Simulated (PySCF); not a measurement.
**FCI/STO-3G (functionals set, moving atoms (1, 2, 4)) run of SOF2 (thionyl fluoride)**

We compute an energy scan of SOF2 (thionyl fluoride). The job is set up through a Python script.

Program for the calculation: PySCF 2.14.0.

## Step 1: The molecule

SOF2 has 4 atoms, charge 0, and is taken as a singlet. SMILES: `O=S(F)F`. The shape is that of a PBE0-D4/def2-TZVP optimisation.

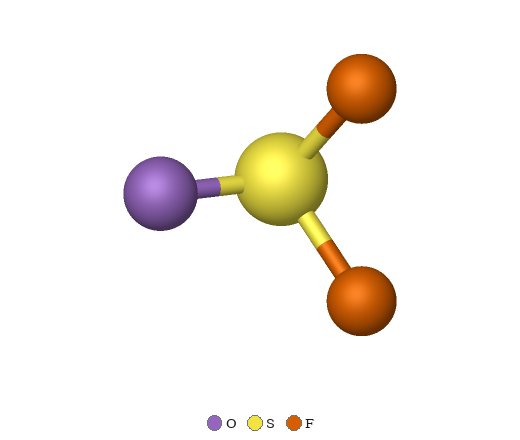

Viewed from a chosen angle; oxygen purple, sulfur yellow, fluorine orange.

## Step 2: The energy along one coordinate at FCI/STO-3G (functionals set, moving atoms (1, 2, 4))

stretch.py reads:

```python
import numpy as np
from pyscf import cc, dft, gto, mcscf, mp, scf

symbols = ["O", "S", "F", "F"]
xyz = np.array([
    [0.932400, 0.066600, -1.017800],
    [-0.151300, -0.426200, -0.245700],
    [-1.124400, 0.804200, 0.000400],
    [0.343300, -0.444600, 1.263100],
])
i, j, moving = 2, 1, [0, 1, 3]
u = (xyz[j] - xyz[i]) / np.linalg.norm(xyz[j] - xyz[i])
r0 = np.linalg.norm(xyz[j] - xyz[i])
functionals = {"wB97X": "wb97x", "B3LYP": "b3lyp", "r2SCAN": "r2scan"}

def stable(mf, dm=None):
    for _ in range(4):
        mf.kernel(dm)
        if not mf.converged:
            mf = mf.newton().run(mf.mo_coeff, mf.mo_occ).undo_soscf()
        mo, _, ok, _ = mf.stability(return_status=True)
        if ok:
            break
        dm = mf.make_rdm1(mo, mf.mo_occ)
    return mf

def value(obj):
    return obj.e_tot if obj.converged else float("nan")

def exact(mf):
    ci = mcscf.CASCI(mf, 16, (13, 13))
    ci.fix_spin_(ss=0)
    ci.fcisolver.max_cycle = 200
    return ci.kernel()[0], 0.0

cols = ["RHF", "UHF", "MP2", "CCSD", "CCSD(T)", "UMP2", "UCCSD", "UCCSD(T)", "wB97X", "B3LYP", "r2SCAN", "FCI"]
rows, s2, dw = [], [], []
dm_r = None
distances = [1.2703, 1.5085, 1.5879, 1.6673, 1.7467, 2.0642, 2.223]
for r in distances:
    x = xyz.copy()
    x[moving] += (r - r0) * u
    mol = gto.M(atom=list(zip(symbols, x)), basis="sto-3g", charge=0, spin=0, verbose=0)
    rhf = scf.RHF(mol).set(conv_tol=1e-10, max_cycle=200)
    rhf.kernel(dm_r)
    if not rhf.converged:
        rhf = rhf.newton().run(rhf.mo_coeff, rhf.mo_occ)
    dm_r = rhf.make_rdm1()
    uhf = stable(scf.UHF(mol).set(conv_tol=1e-9, max_cycle=200))
    e = [value(rhf), value(uhf)]
    for ref in (rhf, uhf):
        c = cc.CCSD(ref, frozen=8).set(max_cycle=120).run()
        e += [mp.MP2(ref, frozen=8).run().e_tot, value(c), c.e_tot + c.ccsd_t() if c.converged else float("nan")]
    for xc in functionals.values():
        e.append(value(stable(dft.UKS(mol, xc=xc).set(conv_tol=1e-8, max_cycle=80), uhf.make_rdm1())))
    e_ref, w = exact(rhf)
    rows.append(e + [e_ref])
    s2.append(uhf.spin_square()[0])
    dw.append(w)
    print(f"r = {r:.4f} A  " + "  ".join(f"{k} {v:.6f}" for k, v in zip(cols, rows[-1])) + f"  <S^2>(UHF) {s2[-1]:.3f}", flush=True)
rows = np.array(rows)
print("\nenergies relative to r = 1.5879 A, mEh")
print("r/A    " + "".join(f"{k:>10s}" for k in cols))
for r, row in zip(distances, rows):
    print(f"{r:<7.3f}" + "".join(f"{v:10.2f}" for v in (row - rows[2]) * 1000))
```

Launch:

```bash
python stretch.py
```

Output:

```text
r = 1.2703 A  RHF -662.634015  UHF -662.634015  MP2 -662.733446  CCSD -662.750335  CCSD(T) -662.758582  UMP2 -662.733446  UCCSD -662.750335  UCCSD(T) -662.758582  wB97X -664.250325  B3LYP -664.258637  r2SCAN -664.211514  FCI -662.759598  <S^2>(UHF) 0.000
r = 1.5085 A  RHF -662.822411  UHF -662.822411  MP2 -662.934018  CCSD -662.955066  CCSD(T) -662.965342  UMP2 -662.934018  UCCSD -662.955066  UCCSD(T) -662.965342  wB97X -664.456113  B3LYP -664.467924  r2SCAN -664.422629  FCI -662.966883  <S^2>(UHF) 0.000
r = 1.5879 A  RHF -662.839806  UHF -662.839806  MP2 -662.957135  CCSD -662.979756  CCSD(T) -662.991052  UMP2 -662.957135  UCCSD -662.979756  UCCSD(T) -662.991052  wB97X -664.480043  B3LYP -664.493642  r2SCAN -664.449228  FCI -662.992773  <S^2>(UHF) 0.000
r = 1.6673 A  RHF -662.844716  UHF -662.844716  MP2 -662.968736  CCSD -662.993159  CCSD(T) -663.005695  UMP2 -662.968736  UCCSD -662.993159  UCCSD(T) -663.005695  wB97X -664.491687  B3LYP -664.507308  r2SCAN -664.463782  FCI -663.007543  <S^2>(UHF) 0.000
r = 1.7467 A  RHF -662.840865  UHF -662.847591  MP2 -662.972571  CCSD -662.999126  CCSD(T) -663.013133  UMP2 -662.952556  UCCSD -662.999031  UCCSD(T) -663.010285  wB97X -664.494626  B3LYP -664.512425  r2SCAN -664.469772  FCI -663.014997  <S^2>(UHF) 0.432
r = 2.0642 A  RHF -662.783755  UHF -662.887778  MP2 -662.955411  CCSD -662.994259  CCSD(T) -663.015870  UMP2 -662.958509  UCCSD -662.998785  UCCSD(T) -663.006960  wB97X -664.471702  B3LYP -664.491117  r2SCAN -664.450301  FCI -663.015506  <S^2>(UHF) 0.919
r = 2.2230 A  RHF -662.748370  UHF -662.899195  MP2 -662.944516  CCSD -662.989660  CCSD(T) -663.015198  UMP2 -662.966304  UCCSD -662.998114  UCCSD(T) -663.003616  wB97X -664.464840  B3LYP -664.480056  r2SCAN -664.434120  FCI -663.012321  <S^2>(UHF) 0.962

energies relative to r = 1.5879 A, mEh
r/A           RHF       UHF       MP2      CCSD   CCSD(T)      UMP2     UCCSD  UCCSD(T)     wB97X     B3LYP    r2SCAN       FCI
1.270      205.79    205.79    223.69    229.42    232.47    223.69    229.42    232.47    229.72    235.01    237.71    233.18
1.508       17.39     17.39     23.12     24.69     25.71     23.12     24.69     25.71     23.93     25.72     26.60     25.89
1.588        0.00      0.00      0.00      0.00      0.00      0.00      0.00      0.00      0.00      0.00      0.00      0.00
1.667       -4.91     -4.91    -11.60    -13.40    -14.64    -11.60    -13.40    -14.64    -11.64    -13.67    -14.55    -14.77
1.747       -1.06     -7.79    -15.44    -19.37    -22.08      4.58    -19.28    -19.23    -14.58    -18.78    -20.54    -22.22
2.064       56.05    -47.97      1.72    -14.50    -24.82     -1.37    -19.03    -15.91      8.34      2.52     -1.07    -22.73
2.223       91.44    -59.39     12.62     -9.90    -24.15     -9.17    -18.36    -12.56     15.20     13.59     15.11    -19.55
```

It took 5.9 min on 1 thread of Arm Neoverse V1, shared host; peak memory 0.32 GiB.

Energies in eV from each method's first point:

```
distance (Å)    RHF    UHF    MP2   CCSD  CCSD(T)   UMP2  UCCSD  UCCSD(T)  wB97X  B3LYP  r2SCAN    FCI
       1.270   0.00   0.00   0.00   0.00     0.00   0.00   0.00      0.00   0.00   0.00    0.00   0.00
       1.508  -5.13  -5.13  -5.46  -5.57    -5.63  -5.46  -5.57     -5.63  -5.60  -5.69   -5.74  -5.64
       1.588  -5.60  -5.60  -6.09  -6.24    -6.33  -6.09  -6.24     -6.33  -6.25  -6.39   -6.47  -6.35
       1.667  -5.73  -5.73  -6.40  -6.61    -6.72  -6.40  -6.61     -6.72  -6.57  -6.77   -6.86  -6.75
       1.747  -5.63  -5.81  -6.51  -6.77    -6.93  -5.96  -6.77     -6.85  -6.65  -6.91   -7.03  -6.95
       2.064  -4.07  -6.91  -6.04  -6.64    -7.00  -6.12  -6.76     -6.76  -6.02  -6.33   -6.50  -6.96
       2.223  -3.11  -7.22  -5.74  -6.51    -6.98  -6.34  -6.74     -6.67  -5.84  -6.03   -6.06  -6.88
```

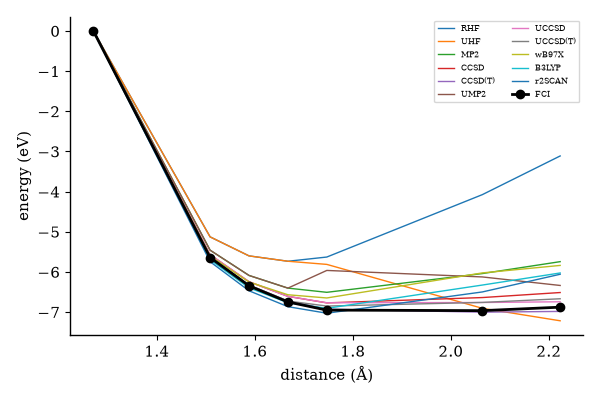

The curves of all methods.
